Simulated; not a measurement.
# Infrared and Raman spectrum of MoS₂ from first principles

A single layer of MoS₂ with a hexagonal cell, 3.1 Å from its lowest to its highest nuclei; a = 3.140 Å in the plane. Zone-centre modes computed with PBEsol by linear response. Each line is drawn with a width of 12 cm⁻¹, chosen for the plot; the lines are those of transverse modes.

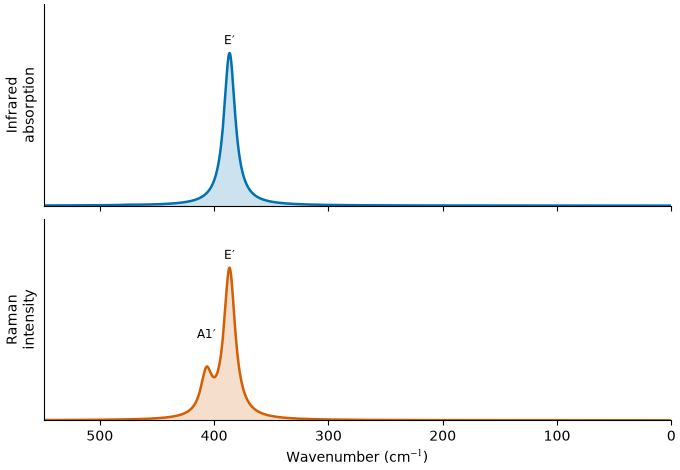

Of the 9 modes at the zone centre three are acoustic. The other 6 lie at four frequencies. Only the E′ mode at 386.5 cm⁻¹ shows in the infrared spectrum. The strongest Raman line is the E′ one at 386.5 cm⁻¹. The crystal lacks a centre of inversion, which lets a mode appear in both spectra: 386 cm⁻¹. The mode at 286 cm⁻¹ has next to no strength in either spectrum.

| frequency (cm⁻¹) | modes | symmetry | infrared (strongest = 100) | Raman (strongest = 100) |
| --- | --- | --- | --- | --- |
| 285.7 | 2 | E″ | 0 | 0 |
| 386.5 | 2 | E′ | 100 | 100 |
| 406.7 | 1 | A1′ | 0 | 28 |
| 472.2 | 1 | A2″ | 0.3 | 0 |

Cost of the run (DFPT phonons and Raman tensors, PBEsol, MoS2, 3 atoms, k-mesh 12×12×1, cutoff 420 eV): 3.1 min of wall time on 8 threads of Arm Neoverse V1, shared host.
